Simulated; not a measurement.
Run report: CsC3, geometry relaxation (part 1 of 2)

- system: CsC3 (P6₃/mmc, 8 atoms in the cell)
- method: DFT PBE, scalar-relativistic, plane waves, PAW, spin-polarised

The structure was made by swapping elements on the sites of another compound; it need not be a known phase. It belongs to a series of runs on one base structure; here: anti-Na3As type (P6_3/mmc, No. 194). Figures and captions count atoms from 1; the log counts them from 0 in places.

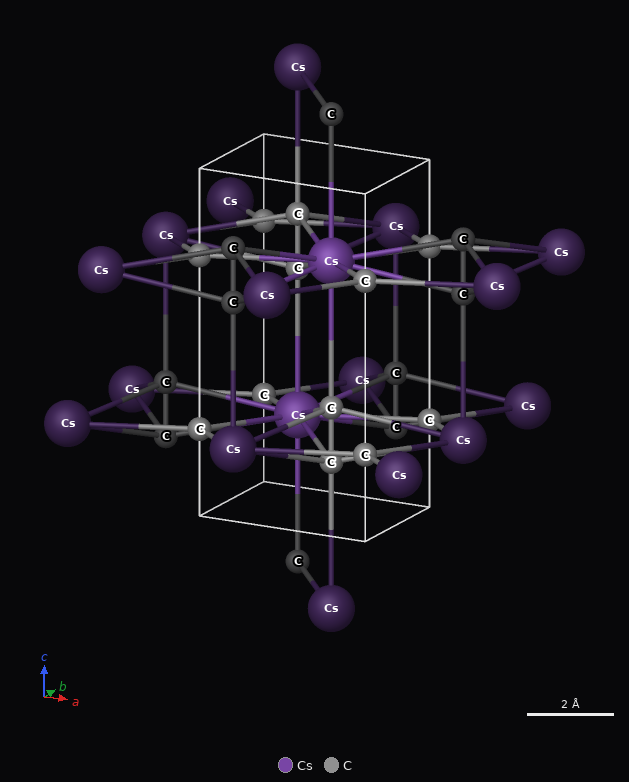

The starting structure (ball-and-stick view of the cell of the calculation, seen slightly off an axis; neighbours outside the cell are drawn fainter).

## Input file
```yaml
crystal:
  lattice:
    - [5.5285933502, 0.0, 0.0]
    - [-2.7642966751, 4.7879022885, 0.0]
    - [0.0, 0.0, 8.1933103168]
  atoms:
    - { symbol: Cs, position: [0.3333333333, 0.6666666667, 0.25] }
    - { symbol: Cs, position: [0.6666666667, 0.3333333333, 0.75] }
    - { symbol: C, position: [0.0, 0.0, 0.25], spin: 1.76 }
    - { symbol: C, position: [0.0, 0.0, 0.75], spin: 1.76 }
    - { symbol: C, position: [0.3333333333, 0.6666666667, 0.6720011046], spin: -0.15 }
    - { symbol: C, position: [0.6666666667, 0.3333333333, 0.1720011046], spin: -0.15 }
    - { symbol: C, position: [0.3333333333, 0.6666666667, 0.8279988954], spin: -0.15 }
    - { symbol: C, position: [0.6666666667, 0.3333333333, 0.3279988954], spin: -0.15 }
basis:
  ecutwfc: 420
kpoints:
  mp_grid: { grid: [12, 12, 6] }
hamiltonian:
  xc: pbe
scf:
  occupations: { method: gaussian, width: 0.1 }
output:
  forces: true
  stress: true
  eigenvalues: true
  populations: true
magnetization:
  spin_polarized: true
relax:
  adjacent_minimum: "off"
  f_tol: 0.01
  max_steps: 80
  cell: { stress_tol: 0.05 }
```

Launched with:
```bash
dft run input.yaml --threads 1 --pin off --max-ram 2560MiB --backend cpu --events-out ev --progress --plain --runs-dir out
```

## Output
```
Engine: dft, x86_64-unknown-linux-gnu
Pseudopotentials: kind: paw
Pseudopotential: Cs, paw, valence charge 9, recommended cutoff 420 eV (normal), Cs.paw
Pseudopotential: C, paw, valence charge 4, recommended cutoff 420 eV (normal), C.paw
Functional definition: PBE
  parameter kappa = 0.804
  parameter beta = 0.06672455060314922
  exchange = pbe_x(kappa = kappa, mu = beta*pi^2/3)
  correlation = pbe_c(beta = beta)
Crystal: 8 atoms, lattice volume = 216.880 Å³
Basis set: ecut = 420 eV, 4191 PW (Γ), exchange–correlation on 80×80×120 points (8 copies of the dense FFT grid, shifted against one another)
Bands: 32, of which v1, the nominal top of the filled ones, is band 21 counted from 1 (20 counted from 0)
Symmetry: 24 space group operations
Space group: P63/mmc (ITA 194), of the structure as read, at distance tolerance 6.0e-5 Å
Magnetic group: BNS 194.263 (UNI 1493), of the structure as read, at distance tolerance 6.0e-5 Å
k-points: 76 of 864
Non-local potential: Cs, projectors of the file, l = 0: 3, l = 1: 2, l = 2: 2, l = 3: 2
Non-local potential: C, projectors of the file, l = 0: 2, l = 1: 2, l = 2: 1
PAW form: soft (Blöchl's): semilocal exchange-correlation on the pseudo side does not see the compensation charge
PAW one-centre angular grid: Cs, 194 points (default); XC on 64 Gauss nodes
PAW one-centre angular grid: C, 110 points (default); XC on 64 Gauss nodes
Initial density: superposition of atomic densities (chi_scale 0.1, normalization cell, long waves kept (reshape's long-wave potential 0.00 eV rms))
Starting moments: Σ|m| = 4.12 μB on 6 of 8 sites
Initial wavefunctions: pseudopotential atomic-orbital guess
Functional: x = pbe(κ = 0.804, μ = 0.2195149727645171), c = pbe(β = 0.06672455060314922)
SCF iter   1: F=—  HF=-12830.619169 eV  |F-HF|=—  |Δ(HF+E_count)|=         —  Δρ=5.34e-2 (↑5.34e-2 ↓3.15e-2)  dr2=2.98e1  dr2_m=5.31e-1  M=2.000 μB ∫|m|=2.126 μB  β_m=0.30  ethr=3.10e-3  ⟨swp⟩=8.8  Hψ=26709  notcnv=0  defer=30
preconditioner: auto → Kerker (q_TF=auto, 2.075 Å⁻¹)  [metal: Δε(μ)=0.002 eV  Ē_g=8.495 eV  σ=0.100 eV  W_gap=0.01  n_scr=34 (ndim 8)  ℏωp=14.7 eV  f_vac=0.000  D(μ)=10.63/eV (n_scr^D=96)]
spin=Collinear: Kerker preconditioning applied to the charge; magnetization (m = ρ↑ − ρ↓) channel mixes plain (no charge-response kernel on spin).
SCF iter   2: F=—  HF=-12825.805577 eV  |F-HF|=—  |Δ(HF+E_count)|=    4.81e0  Δρ=2.95e-2 (↑2.95e-2 ↓2.08e-2)  dr2=1.09e1  dr2_m=1.36e-1  M=2.000 μB ∫|m|=2.680 μB  β_m=0.30  ethr=3.10e-3  ⟨swp⟩=3.0  Hψ=10631  notcnv=0  defer=610
SCF iter   3: F=—  HF=-12827.601768 eV  |F-HF|=—  |Δ(HF+E_count)|=    1.80e0  Δρ=6.21e-2 (↑6.21e-2 ↓3.61e-2)  dr2=4.30e1  dr2_m=5.49e-1  M=3.367 μB ∫|m|=4.448 μB  β_m=1.00  ethr=3.10e-3  ⟨swp⟩=3.2  Hψ=10887  notcnv=0  defer=587
SCF iter   4: F=—  HF=-12824.819203 eV  |F-HF|=—  |Δ(HF+E_count)|=    2.78e0  Δρ=1.66e-2 (↑1.66e-2 ↓1.24e-2)  dr2=2.24e0  dr2_m=1.02e-1  M=2.000 μB ∫|m|=3.833 μB  β_m=0.30  ethr=3.10e-3  ⟨swp⟩=3.0  Hψ=10714  notcnv=0  defer=605
SCF iter   5: F=—  HF=-12824.916740 eV  |F-HF|=—  |Δ(HF+E_count)|=   9.75e-2  Δρ=1.93e-2 (↑1.93e-2 ↓1.23e-2)  dr2=4.78e0  dr2_m=6.68e-2  M=2.000 μB ∫|m|=3.205 μB  β_m=0.30  ethr=3.10e-3  ⟨swp⟩=3.0  Hψ=9714  notcnv=0  defer=607
SCF iter   6: F=—  HF=-12824.668255 eV  |F-HF|=—  |Δ(HF+E_count)|=   2.48e-1  Δρ=1.06e-2 (↑1.02e-2 ↓1.06e-2)  dr2=1.72e0  dr2_m=4.49e-2  M=2.000 μB ∫|m|=3.736 μB  β_m=0.30  ethr=3.10e-3  ⟨swp⟩=1.0  Hψ=4257  notcnv=0  defer=607
SCF iter   7: F=—  HF=-12824.595049 eV  |F-HF|=—  |Δ(HF+E_count)|=   7.32e-2  Δρ=9.57e-3 (↑9.57e-3 ↓7.56e-3)  dr2=2.55e-2  dr2_m=1.44e-1  M=2.000 μB ∫|m|=4.749 μB  β_m=1.00  ethr=3.10e-3  ⟨swp⟩=1.5  Hψ=6438  notcnv=0  defer=603
SCF iter   8: F=—  HF=-12824.797338 eV  |F-HF|=—  |Δ(HF+E_count)|=   2.02e-1  Δρ=1.35e-2 (↑1.35e-2 ↓9.82e-4)  dr2=7.88e-1  dr2_m=9.72e-2  M=2.000 μB ∫|m|=5.688 μB  β_m=1.00  ethr=6.07e-5  ⟨swp⟩=2.4  Hψ=8363  notcnv=0  defer=601
SCF iter   9: F=—  HF=-12824.829348 eV  |F-HF|=—  |Δ(HF+E_count)|=   3.20e-2  Δρ=1.06e-2 (↑1.06e-2 ↓2.69e-3)  dr2=7.91e-1  dr2_m=3.45e-2  M=2.000 μB ∫|m|=6.039 μB  β_m=1.00  ethr=6.07e-5  ⟨swp⟩=2.1  Hψ=9064  notcnv=0  defer=575
SCF iter  10: F=—  HF=-12824.798416 eV  |F-HF|=—  |Δ(HF+E_count)|=   3.09e-2  Δρ=6.82e-3 (↑6.82e-3 ↓3.71e-3)  dr2=4.85e-1  dr2_m=7.61e-3  M=2.000 μB ∫|m|=6.048 μB  β_m=1.00  ethr=6.07e-5  ⟨swp⟩=2.0  Hψ=7139  notcnv=0  defer=571
SCF iter  11: F=—  HF=-12824.810262 eV  |F-HF|=—  |Δ(HF+E_count)|=   1.18e-2  Δρ=7.48e-3 (↑7.48e-3 ↓4.08e-3)  dr2=5.85e-1  dr2_m=8.83e-3  M=2.000 μB ∫|m|=6.117 μB  β_m=1.00  ethr=6.07e-5  ⟨swp⟩=1.0  Hψ=4361  notcnv=0  defer=567
SCF iter  12: F=—  HF=-12825.160473 eV  |F-HF|=—  |Δ(HF+E_count)|=   3.50e-1  Δρ=2.08e-2 (↑2.08e-2 ↓7.40e-3)  dr2=3.60e0  dr2_m=1.07e-1  M=2.000 μB ∫|m|=6.798 μB  β_m=1.00  ethr=6.07e-5  ⟨swp⟩=2.0  Hψ=8247  notcnv=0  defer=567
SCF iter  13: F=—  HF=-12824.796610 eV  |F-HF|=—  |Δ(HF+E_count)|=   3.64e-1  Δρ=7.61e-3 (↑7.61e-3 ↓6.34e-3)  dr2=8.31e-1  dr2_m=1.01e-2  M=2.000 μB ∫|m|=6.381 μB  β_m=0.30  ethr=6.07e-5  ⟨swp⟩=2.1  Hψ=9968  notcnv=0  defer=561
SCF iter  14: F=—  HF=-12824.858339 eV  |F-HF|=—  |Δ(HF+E_count)|=   6.17e-2  Δρ=1.06e-2 (↑1.06e-2 ↓6.57e-3)  dr2=1.29e0  dr2_m=1.76e-2  M=2.000 μB ∫|m|=6.505 μB  β_m=0.30  ethr=6.07e-5  ⟨swp⟩=2.0  Hψ=5221  notcnv=0  defer=561
SCF iter  15: F=—  HF=-12824.734416 eV  |F-HF|=—  |Δ(HF+E_count)|=   1.24e-1  Δρ=9.03e-3 (↑9.03e-3 ↓3.41e-3)  dr2=1.61e-1  dr2_m=7.53e-2  M=2.000 μB ∫|m|=5.435 μB  β_m=0.30  ethr=6.07e-5  ⟨swp⟩=2.0  Hψ=8274  notcnv=0  defer=561
Mixer restart at iter 15: flushing history
spin-set hold released at iteration 15 (site moments' squared step at or under half its running peak, from the soft ceiling on): the magnetisation degrees of freedom join the quasi-Newton model from the next iteration; the mixer history was flushed
SCF iter  16: F=—  HF=-12824.749013 eV  |F-HF|=—  |Δ(HF+E_count)|=   1.46e-2  Δρ=3.91e-3 (↑3.91e-3 ↓2.87e-3)  dr2=1.07e-2  dr2_m=2.19e-2  M=2.000 μB ∫|m|=5.585 μB  β_m=0.39  ethr=6.07e-5  ⟨swp⟩=2.3  Hψ=7945  notcnv=0  defer=545
SCF iter  17: F=—  HF=-12824.767161 eV  |F-HF|=—  |Δ(HF+E_count)|=   1.81e-2  Δρ=3.97e-3 (↑3.97e-3 ↓1.64e-3)  dr2=3.31e-2  dr2_m=1.50e-2  M=2.000 μB ∫|m|=5.434 μB  β_m=0.45  ethr=2.56e-5  ⟨swp⟩=2.3  Hψ=5904  notcnv=0  defer=545
SCF iter  18: F=—  HF=-12824.775891 eV  |F-HF|=—  |Δ(HF+E_count)|=   8.73e-3  Δρ=7.19e-4 (↑7.19e-4 ↓6.15e-4)  dr2=2.83e-3  dr2_m=5.87e-4  M=2.000 μB ∫|m|=5.422 μB  β_m=0.79  ethr=2.56e-5  ⟨swp⟩=2.0  Hψ=7351  notcnv=0  defer=545
SCF iter  19: F=—  HF=-12824.776466 eV  |F-HF|=—  |Δ(HF+E_count)|=   5.75e-4  Δρ=1.66e-4 (↑1.56e-4 ↓1.66e-4)  dr2=3.76e-4  dr2_m=2.27e-5  M=2.000 μB ∫|m|=5.371 μB  β_m=0.89  ethr=6.73e-6  ⟨swp⟩=2.0  Hψ=7812  notcnv=0  defer=530
SCF iter  20: F=—  HF=-12824.776589 eV  |F-HF|=—  |Δ(HF+E_count)|=   1.22e-4  Δρ=5.27e-5 (↑5.27e-5 ↓4.76e-5)  dr2=5.25e-5  dr2_m=9.75e-7  M=2.000 μB ∫|m|=5.391 μB  β_m=0.95  ethr=8.96e-7  ⟨swp⟩=2.3  Hψ=6542  notcnv=0  defer=521
SCF iter  21: F=—  HF=-12824.776622 eV  |F-HF|=—  |Δ(HF+E_count)|=   3.35e-5  Δρ=3.27e-5 (↑3.27e-5 ↓1.50e-5)  dr2=8.44e-6  dr2_m=4.49e-7  M=2.000 μB ∫|m|=5.395 μB  β_m=0.97  ethr=1.25e-7  ⟨swp⟩=2.0  Hψ=7062  notcnv=0  defer=521
SCF iter  22: F=—  HF=-12824.776623 eV  |F-HF|=—  |Δ(HF+E_count)|=   9.67e-7  Δρ=7.11e-6 (↑7.11e-6 ↓4.60e-6)  dr2=6.79e-7  dr2_m=1.69e-8  M=2.000 μB ∫|m|=5.394 μB  β_m=0.99  ethr=2.01e-8  ⟨swp⟩=2.0  Hψ=6861  notcnv=0  defer=521
iter 23 did not close the SCF: its close was put off until two iterations running show no level that it waits for move by more than its bar (scf_convergence_deferred on its scf_iter line)
SCF iter  23: F=-12824.776624 eV  HF=-12824.776624 eV  |F-HF|=3.60e-8  |Δ(HF+E_count)|=   2.90e-7  Δρ=2.24e-6 (↑2.24e-6 ↓1.52e-6)  dr2=4.78e-8  dr2_m=2.73e-9  M=2.000 μB ∫|m|=5.394 μB  β_m=0.99  ethr=2.38e-10  ⟨swp⟩=12.3  Hψ=27402  notcnv=0
iter 24 did not close the SCF: its close was put off until two iterations running show no level that it waits for move by more than its bar (scf_convergence_deferred on its scf_iter line)
SCF iter  24: F=-12824.776624 eV  HF=-12824.776624 eV  |F-HF|=3.45e-9  |Δ(HF+E_count)|=   4.92e-8  Δρ=4.59e-7 (↑4.59e-7 ↓3.86e-7)  dr2=1.86e-9  dr2_m=1.06e-10  M=2.000 μB ∫|m|=5.394 μB  β_m=1.00  ethr=1.14e-10  ⟨swp⟩=2.9  Hψ=15430  notcnv=0
SCF iter  25: F=-12824.776624 eV  HF=-12824.776624 eV  |F-HF|=1.15e-10  |Δ(HF+E_count)|=   4.23e-9  Δρ=1.24e-7 (↑1.24e-7 ↓7.38e-8)  dr2=9.34e-11  dr2_m=5.28e-12  M=2.000 μB ∫|m|=5.394 μB  ethr=4.44e-12  ⟨swp⟩=1.1  Hψ=12749  notcnv=0
SCF 1 converged in 25 iterations: F = -12824.776624 eV  dr2 = 9.34e-11
  greatest PAW one-centre occupation: 0.928 electrons in one spin orbital (limit 2), on the Cs atom at site 1 (counted from 0), in its partial waves of l = 0
relax step   1: F+E_penalty+E_count = -12824.77662368 eV  Δ(F+E_penalty+E_count) = +0.000e0 eV  max|allowed force component| = 1.969e-2 eV/Å  Δτ_max = 0.0000 Å  P = +0.088 GPa  Ω = 216.880 Å³  (25 SCF iters, dr2 threshold 1.00e-7 eV, accepted)
Crystal: 8 atoms, lattice volume = 218.406 Å³
Basis set: ecut = 420 eV, 4215 PW (Γ), exchange–correlation on 80×80×120 points (8 copies of the dense FFT grid, shifted against one another)
Initial density: handed on by an earlier stage of this run
Starting moments: Σ|m| = 4.12 μB on 6 of 8 sites; this step starts from the density that it was given
Initial wavefunctions: those handed on with the density
iter 1 solved again at ethr=1.65e-5 eV; its pass at ethr=3.10e-3 eV (dr2=6.94e-3 eV) is discarded
SCF iter   1: F=—  HF=-12824.776681 eV  |F-HF|=—  |Δ(HF+E_count)|=         —  Δρ=1.09e-3 (↑1.09e-3 ↓2.45e-4)  dr2=7.08e-3  dr2_m=5.12e-4  M=2.000 μB ∫|m|=5.466 μB  β_m=0.30  ethr=1.65e-5  ⟨swp⟩=2.0  Hψ=24619  notcnv=0
preconditioner: auto → Kerker (q_TF=auto, 2.073 Å⁻¹)  [metal: Δε(μ)=0.032 eV  Ē_g=8.703 eV  σ=0.100 eV  W_gap=0.18  n_scr=34 (ndim 8)  ℏωp=15.5 eV  f_vac=0.073  D(μ)=2.30/eV (n_scr^D=8)]
spin=Collinear: Kerker preconditioning applied to the charge; magnetization (m = ρ↑ − ρ↓) channel mixes plain (no charge-response kernel on spin).
SCF iter   2: F=—  HF=-12824.776190 eV  |F-HF|=—  |Δ(HF+E_count)|=   4.91e-4  Δρ=2.52e-4 (↑2.52e-4 ↓1.93e-4)  dr2=3.12e-4  dr2_m=3.59e-5  M=2.000 μB ∫|m|=5.405 μB  β_m=0.28  ethr=1.65e-5  ⟨swp⟩=1.0  Hψ=4864  notcnv=0
SCF iter   3: F=—  HF=-12824.776177 eV  |F-HF|=—  |Δ(HF+E_count)|=   1.30e-5  Δρ=1.45e-4 (↑8.76e-5 ↓1.45e-4)  dr2=7.30e-5  dr2_m=9.22e-6  M=2.000 μB ∫|m|=5.415 μB  β_m=0.64  ethr=7.43e-7  ⟨swp⟩=1.5  Hψ=4999  notcnv=0
SCF iter   4: F=—  HF=-12824.776179 eV  |F-HF|=—  |Δ(HF+E_count)|=   2.13e-6  Δρ=6.58e-5 (↑6.58e-5 ↓2.14e-5)  dr2=1.92e-5  dr2_m=1.67e-6  M=2.000 μB ∫|m|=5.410 μB  β_m=0.79  ethr=1.74e-7  ⟨swp⟩=2.7  Hψ=7808  notcnv=0
SCF iter   5: F=—  HF=-12824.776200 eV  |F-HF|=—  |Δ(HF+E_count)|=   2.13e-5  Δρ=1.99e-5 (↑1.99e-5 ↓9.35e-6)  dr2=4.34e-6  dr2_m=1.50e-7  M=2.000 μB ∫|m|=5.413 μB  β_m=0.89  ethr=4.56e-8  ⟨swp⟩=1.8  Hψ=6097  notcnv=0
SCF iter   6: F=—  HF=-12824.776200 eV  |F-HF|=—  |Δ(HF+E_count)|=   1.62e-8  Δρ=4.85e-6 (↑4.85e-6 ↓3.45e-6)  dr2=3.23e-7  dr2_m=5.33e-9  M=2.000 μB ∫|m|=5.411 μB  β_m=0.95  ethr=1.03e-8  ⟨swp⟩=1.4  Hψ=5082  notcnv=0
SCF iter   7: F=-12824.776200 eV  HF=-12824.776200 eV  |F-HF|=1.54e-8  |Δ(HF+E_count)|=   5.87e-8  Δρ=2.48e-6 (↑2.48e-6 ↓8.69e-7)  dr2=3.11e-8  dr2_m=3.84e-9  M=2.000 μB ∫|m|=5.411 μB  ethr=8.25e-11  ⟨swp⟩=4.1  Hψ=21165  notcnv=0
SCF 2 converged in 7 iterations: F = -12824.776200 eV  dr2 = 3.11e-8
relax step   2: F+E_penalty+E_count = -12824.77620031 eV  Δ(F+E_penalty+E_count) = +4.234e-4 eV  max|allowed force component| = 5.955e-6 eV/Å  Δτ_max = 0.0029 Å  P = +0.025 GPa  Ω = 218.406 Å³  energy of the carried Pulay correction = -1.184e-3 eV  (7 SCF iters, dr2 threshold 3.46e-8 eV, accepted)
Crystal: 8 atoms, lattice volume = 218.988 Å³
Basis set: ecut = 420 eV, 4263 PW (Γ), exchange–correlation on 80×80×120 points (8 copies of the dense FFT grid, shifted against one another)
iter 1 solved again at ethr=2.76e-6 eV; its pass at ethr=3.10e-3 eV (dr2=1.16e-3 eV) is discarded
SCF iter   1: F=—  HF=-12824.775892 eV  |F-HF|=—  |Δ(HF+E_count)|=         —  Δρ=4.44e-4 (↑4.44e-4 ↓1.09e-4)  dr2=1.20e-3  dr2_m=8.39e-5  M=2.000 μB ∫|m|=5.440 μB  β_m=0.30  ethr=2.76e-6  ⟨swp⟩=2.5  Hψ=23307  notcnv=0
preconditioner: auto → Kerker (q_TF=auto, 2.072 Å⁻¹)  [metal: Δε(μ)=0.028 eV  Ē_g=8.704 eV  σ=0.100 eV  W_gap=0.16  n_scr=34 (ndim 8)  ℏωp=15.5 eV  f_vac=0.074  D(μ)=2.26/eV (n_scr^D=8)]
spin=Collinear: Kerker preconditioning applied to the charge; magnetization (m = ρ↑ − ρ↓) channel mixes plain (no charge-response kernel on spin).
SCF iter   2: F=—  HF=-12824.775808 eV  |F-HF|=—  |Δ(HF+E_count)|=   8.35e-5  Δρ=1.09e-4 (↑1.09e-4 ↓8.55e-5)  dr2=5.63e-5  dr2_m=7.34e-6  M=2.000 μB ∫|m|=5.414 μB  β_m=0.28  ethr=2.76e-6  ⟨swp⟩=1.0  Hψ=4864  notcnv=0
SCF iter   3: F=—  HF=-12824.775808 eV  |F-HF|=—  |Δ(HF+E_count)|=   6.46e-7  Δρ=6.49e-5 (↑3.78e-5 ↓6.49e-5)  dr2=1.30e-5  dr2_m=1.97e-6  M=2.000 μB ∫|m|=5.418 μB  β_m=0.64  ethr=1.34e-7  ⟨swp⟩=1.5  Hψ=5373  notcnv=0
SCF iter   4: F=—  HF=-12824.775806 eV  |F-HF|=—  |Δ(HF+E_count)|=   1.73e-6  Δρ=2.31e-5 (↑2.31e-5 ↓6.88e-6)  dr2=1.91e-6  dr2_m=2.27e-7  M=2.000 μB ∫|m|=5.416 μB  β_m=0.82  ethr=3.10e-8  ⟨swp⟩=2.1  Hψ=7244  notcnv=0
SCF iter   5: F=—  HF=-12824.775828 eV  |F-HF|=—  |Δ(HF+E_count)|=   2.26e-5  Δρ=4.47e-6 (↑4.47e-6 ↓3.83e-6)  dr2=3.00e-7  dr2_m=7.43e-9  M=2.000 μB ∫|m|=5.417 μB  β_m=0.90  ethr=4.55e-9  ⟨swp⟩=2.5  Hψ=6988  notcnv=0
SCF iter   6: F=—  HF=-12824.775828 eV  |F-HF|=—  |Δ(HF+E_count)|=   3.57e-8  Δρ=1.42e-6 (↑9.69e-7 ↓1.42e-6)  dr2=2.02e-8  dr2_m=5.22e-10  M=2.000 μB ∫|m|=5.416 μB  β_m=0.95  ethr=7.14e-10  ⟨swp⟩=2.2  Hψ=7212  notcnv=0
SCF iter   7: F=—  HF=-12824.775828 eV  |F-HF|=—  |Δ(HF+E_count)|=   6.80e-9  Δρ=7.94e-7 (↑7.94e-7 ↓2.41e-7)  dr2=4.75e-9  dr2_m=2.45e-10  M=2.000 μB ∫|m|=5.416 μB  β_m=0.97  ethr=4.81e-11  ⟨swp⟩=2.0  Hψ=7516  notcnv=0
SCF iter   8: F=—  HF=-12824.775828 eV  |F-HF|=—  |Δ(HF+E_count)|=   2.37e-8  Δρ=2.23e-7 (↑2.23e-7 ↓1.13e-7)  dr2=2.65e-10  dr2_m=3.92e-11  M=2.000 μB ∫|m|=5.416 μB  β_m=0.99  ethr=1.13e-11  ⟨swp⟩=2.2  Hψ=7547  notcnv=0
SCF iter   9: F=—  HF=-12824.775828 eV  |F-HF|=—  |Δ(HF+E_count)|=  1.38e-10  Δρ=2.21e-7 (↑2.21e-7 ↓3.59e-8)  dr2=2.59e-10  dr2_m=2.58e-11  M=2.000 μB ∫|m|=5.416 μB  β_m=0.99  ethr=1.00e-12  ⟨swp⟩=4.3  Hψ=15366  notcnv=0
SCF iter  10: F=-12824.775828 eV  HF=-12824.775828 eV  |F-HF|=3.64e-12  |Δ(HF+E_count)|=  1.82e-12  Δρ=2.36e-8 (↑2.36e-8 ↓6.41e-9)  dr2=3.42e-12  dr2_m=2.79e-13  M=2.000 μB ∫|m|=5.416 μB  ethr=1.00e-12  ⟨swp⟩=2.9  Hψ=13805  notcnv=0
SCF 3 converged in 10 iterations: F = -12824.775828 eV  dr2 = 3.42e-12
```

The PBE cell relaxation behind this (8 atoms in its input) needed 3.2 min on one thread of Intel Xeon 6975P-C (Granite Rapids), with a peak memory of 1.1 GiB. The host was shared, so the time is rough. The program was a development build.
